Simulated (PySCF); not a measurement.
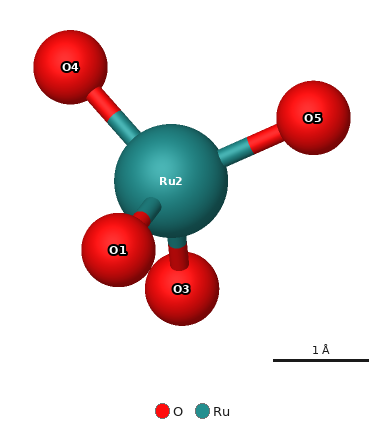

The input geometry (ball-and-stick view, seen at a tilt; atoms are numbered from 1 in the order of the input). Sticks mark near contacts.

# Energy and gradient calculation of RuO4

System: RuO4, SMILES [O]=[Ru](=[O])(=[O])=[O].
Method: HF/3-21G, RHF (PySCF 2.14.0).

The geometry comes from this level: PBE0-D4/def2-TZVP. Figures and captions count atoms from 1; the log counts them from 0 in places.

## Log
```
PySCF version 2.14.0

[INPUT] num. atoms = 5
[INPUT] num. electrons = 76
[INPUT] charge = 0
[INPUT] spin (= nelec alpha-beta = 2S) = 0
[INPUT] symmetry False subgroup None
[INPUT] Mole.unit = angstrom
[INPUT] Symbol           X                Y                Z      unit          X                Y                Z       unit  Magmom
[INPUT]  1 O     -0.839900000000  -0.286700000000   1.406400000000 AA   -1.587180972022  -0.541784479913   2.657710821588 Bohr   0.0
[INPUT]  2 Ru     0.000000000000   0.000000000000   0.000000000000 AA    0.000000000000   0.000000000000   0.000000000000 Bohr   0.0
[INPUT]  3 O      1.399200000000  -0.898800000000  -0.003100000000 AA    2.644104793491  -1.698485840759  -0.005858150986 Bohr   0.0
[INPUT]  4 O     -0.938400000000  -0.430700000000  -1.303700000000 AA   -1.773318995292  -0.813905041850  -2.463635948595 Bohr   0.0
[INPUT]  5 O      0.379100000000   1.616200000000  -0.099600000000 AA    0.716395173823   3.054175362522  -0.188216722007 Bohr   0.0

nuclear repulsion = 522.851786280769
number of shells = 34
number of NR pGTOs = 141
number of NR cGTOs = 72
basis = 3-21g
ecp = {}

******** <class 'pyscf.scf.hf.RHF'> ********
method = RHF
initial guess = minao
damping factor = 0
level_shift factor = 0
DIIS = <class 'pyscf.scf.diis.CDIIS'>
diis_start_cycle = 1
diis_space = 8
diis_damp = 0
SCF conv_tol = 1e-10
SCF conv_tol_grad = None
SCF max_cycles = 50
direct_scf = True
direct_scf_tol = 1e-13
Set gradient conv threshold to 1e-05
Initial guess from minao.
init E= -4710.70859081954
  HOMO = -0.411393216752489  LUMO = 0.0289664241631168  gap/eV = 11.98280
cycle= 1 E= -4716.00325257377  delta_E= -5.29  |g|= 2.76  |ddm|= 3.39
  HOMO = -0.485160177532306  LUMO = -0.404862064733739  gap/eV = 2.18502
cycle= 2 E= -4713.13969503734  delta_E= 2.86  |g|= 4.61  |ddm|= 4.67
  HOMO = -0.519593794236625  LUMO = -0.175071418351278  gap/eV = 9.37493
cycle= 3 E= -4717.87401167541  delta_E= -4.73  |g|= 0.295  |ddm|= 2.96
  HOMO = -0.52692275805014  LUMO = -0.12590457559577  gap/eV = 10.91226
cycle= 4 E= -4717.88878516932  delta_E= -0.0148  |g|= 0.0949  |ddm|= 0.143
  HOMO = -0.520723124184525  LUMO = -0.112445525938556  gap/eV = 11.10980
cycle= 5 E= -4717.89077125024  delta_E= -0.00199  |g|= 0.0304  |ddm|= 0.0583
  HOMO = -0.523126885614788  LUMO = -0.111094575661721  gap/eV = 11.21197
cycle= 6 E= -4717.89126952909  delta_E= -0.000498  |g|= 0.0131  |ddm|= 0.0475
  HOMO = -0.523500261377551  LUMO = -0.110177536296226  gap/eV = 11.24708
cycle= 7 E= -4717.89140688949  delta_E= -0.000137  |g|= 0.0122  |ddm|= 0.0262
  HOMO = -0.524741486645939  LUMO = -0.108940198524017  gap/eV = 11.31453
cycle= 8 E= -4717.89155181062  delta_E= -0.000145  |g|= 0.00386  |ddm|= 0.0393
  HOMO = -0.525006736106195  LUMO = -0.108787727112351  gap/eV = 11.32590
cycle= 9 E= -4717.8915750502  delta_E= -2.32e-05  |g|= 0.00128  |ddm|= 0.0228
  HOMO = -0.524966205526814  LUMO = -0.108656486903776  gap/eV = 11.32836
cycle= 10 E= -4717.89157545027  delta_E= -4e-07  |g|= 0.000211  |ddm|= 0.00123
  HOMO = -0.524942965752198  LUMO = -0.108649127626242  gap/eV = 11.32793
cycle= 11 E= -4717.89157547544  delta_E= -2.52e-08  |g|= 4.5e-05  |ddm|= 0.000507
  HOMO = -0.524945364813905  LUMO = -0.108648412331746  gap/eV = 11.32802
cycle= 12 E= -4717.891575476  delta_E= -5.66e-10  |g|= 3.8e-05  |ddm|= 6.46e-05
  HOMO = -0.524947249241149  LUMO = -0.108647349850705  gap/eV = 11.32810
cycle= 13 E= -4717.89157547643  delta_E= -4.29e-10  |g|= 5.91e-06  |ddm|= 4.67e-05
  HOMO = -0.524949361307912  LUMO = -0.108647756458825  gap/eV = 11.32814
cycle= 14 E= -4717.89157547647  delta_E= -4e-11  |g|= 1.08e-06  |ddm|= 2.29e-05
  HOMO = -0.524949301421499  LUMO = -0.108647637752714  gap/eV = 11.32815
```

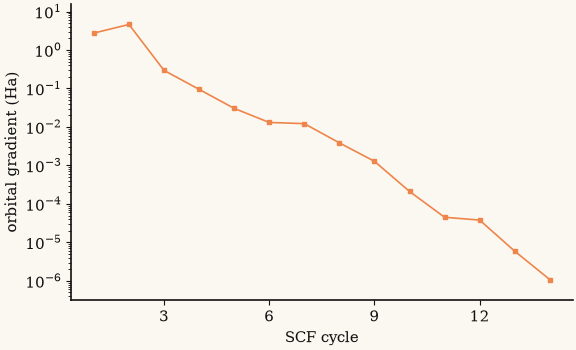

Convergence of the self-consistent field: orbital gradient against the SCF cycle. The residual falls almost steadily, with no more than small rises.

```
Extra cycle  E= -4717.89157547649  delta_E= -1.73e-11  |g|= 8.67e-07  |ddm|= 2.53e-06
converged SCF energy = -4717.89157547649
E(HF) = -4717.891575476

******** <class 'pyscf.grad.rhf.Gradients'> for <class 'pyscf.scf.hf.RHF'> ********
unit = Eh/Bohr
--------------- RHF gradients ---------------
         x                y                z
0 O     0.0159751016     0.0054534244    -0.0267487075
1 Ru     0.0000082923    -0.0000297406     0.0000365786
2 O    -0.0266063929     0.0170896063     0.0000589657
3 O     0.0178202572     0.0081747909     0.0247578885
4 O    -0.0071972582    -0.0306880810     0.0018952746
----------------------------------------------
Dipole moment(X, Y, Z, Debye):  0.00003, -0.00009,  0.00011
 ** Mulliken pop  **
pop of  0 O 1s            1.98729
pop of  0 O 2s            0.45355
pop of  0 O 3s            1.56077
pop of  0 O 2px           0.66353
pop of  0 O 2py           0.70016
pop of  0 O 2pz           0.58875
pop of  0 O 3px           0.83550
pop of  0 O 3py           0.88290
pop of  0 O 3pz           0.73871
pop of  1 Ru 1s           1.99996
pop of  1 Ru 2s           1.99987
pop of  1 Ru 3s           1.99855
pop of  1 Ru 4s           2.00597
pop of  1 Ru 5s           0.13884
pop of  1 Ru 6s           0.02772
pop of  1 Ru 2px          1.99960
pop of  1 Ru 2py          1.99960
pop of  1 Ru 2pz          1.99960
pop of  1 Ru 3px          1.99978
pop of  1 Ru 3py          1.99978
pop of  1 Ru 3pz          1.99978
pop of  1 Ru 4px          1.98845
pop of  1 Ru 4py          1.98845
pop of  1 Ru 4pz          1.98845
pop of  1 Ru 5px          0.14837
pop of  1 Ru 5py          0.14837
pop of  1 Ru 5pz          0.14837
pop of  1 Ru 6px          0.00405
pop of  1 Ru 6py          0.00405
pop of  1 Ru 6pz          0.00405
pop of  1 Ru 3dxy         1.96363
pop of  1 Ru 3dyz         1.96147
pop of  1 Ru 3dz^2        1.96412
pop of  1 Ru 3dxz         1.96456
pop of  1 Ru 3dx2-y2      1.96350
pop of  1 Ru 4dxy         0.75039
pop of  1 Ru 4dyz         0.65334
pop of  1 Ru 4dz^2        0.77200
pop of  1 Ru 4dxz         0.79183
pop of  1 Ru 4dx2-y2      0.74421
pop of  1 Ru 5dxy         0.44233
pop of  1 Ru 5dyz         0.49768
pop of  1 Ru 5dz^2        0.43000
pop of  1 Ru 5dxz         0.41870
pop of  1 Ru 5dx2-y2      0.44587
pop of  2 O 1s            1.98729
pop of  2 O 2s            0.45355
pop of  2 O 3s            1.56077
pop of  2 O 2px           0.58993
pop of  2 O 2py           0.65752
pop of  2 O 2pz           0.70500
pop of  2 O 3px           0.74025
pop of  2 O 3py           0.82771
pop of  2 O 3pz           0.88916
pop of  3 O 1s            1.98729
pop of  3 O 2s            0.45355
pop of  3 O 3s            1.56077
pop of  3 O 2px           0.65324
pop of  3 O 2py           0.69410
pop of  3 O 2pz           0.60509
pop of  3 O 3px           0.82219
pop of  3 O 3py           0.87506
pop of  3 O 3pz           0.75989
pop of  4 O 1s            1.98729
pop of  4 O 2s            0.45355
pop of  4 O 3s            1.56077
pop of  4 O 2px           0.69656
pop of  4 O 2py           0.55145
pop of  4 O 2pz           0.70442
pop of  4 O 3px           0.87824
pop of  4 O 3py           0.69048
pop of  4 O 3pz           0.88842
 ** Mulliken atomic charges  **
charge of    0O =     -0.41117
charge of    1Ru =      1.64469
charge of    2O =     -0.41117
charge of    3O =     -0.41118
charge of    4O =     -0.41118
```

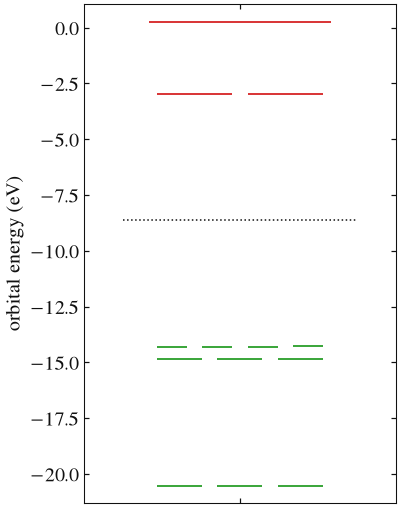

Orbital energies near the frontier; the dotted line parts filled from empty levels, and levels within 0.02 eV of each other stand side by side. Highest filled −14.28 eV, lowest empty −2.96 eV, 11.32 eV apart.

This output came from the following input.

## Input file (input.py)
```python
import pyscf.grad
from pyscf import gto, scf

mol = gto.Mole()
mol.atom = [
    ('O', (-0.839900, -0.286700, 1.406400)),
    ('Ru', (0.000000, 0.000000, 0.000000)),
    ('O', (1.399200, -0.898800, -0.003100)),
    ('O', (-0.938400, -0.430700, -1.303700)),
    ('O', (0.379100, 1.616200, -0.099600)),
]
mol.verbose = 4
mol.basis = '3-21g'
mol.max_memory = 1860
mol.build()

hf = scf.RHF(mol)
hf.conv_tol = 1e-10
hf.kernel()
if not hf.converged:
    hf = hf.newton().run(hf.mo_coeff, hf.mo_occ)

e_tot = hf.e_tot
print('E(%s) = %.9f' % ('HF', e_tot))
grad = hf.Gradients().kernel()
dip = hf.dip_moment()
pop, q = hf.mulliken_pop()
```

Launched with:
```bash
OMP_NUM_THREADS=1 python input.py
```

## Summary

| quantity | value |
| --- | --- |
| outcome | converged |
| total energy | −4717.891575 hartree |
| basis functions | 72 |
| largest force | 1.626 eV/Å |
| HOMO | −14.28 eV |
| LUMO | −2.96 eV |
| dipole moment | 0.00 D |
| hardware | 1 thread of Intel Xeon @ 2.50GHz (Skylake/Cascade Lake), 189 GiB of memory available, shared host |
| wall time | 13 s |
| peak memory | 0.14 GiB |

Also noted for this run: no relativistic term for heavy atoms.
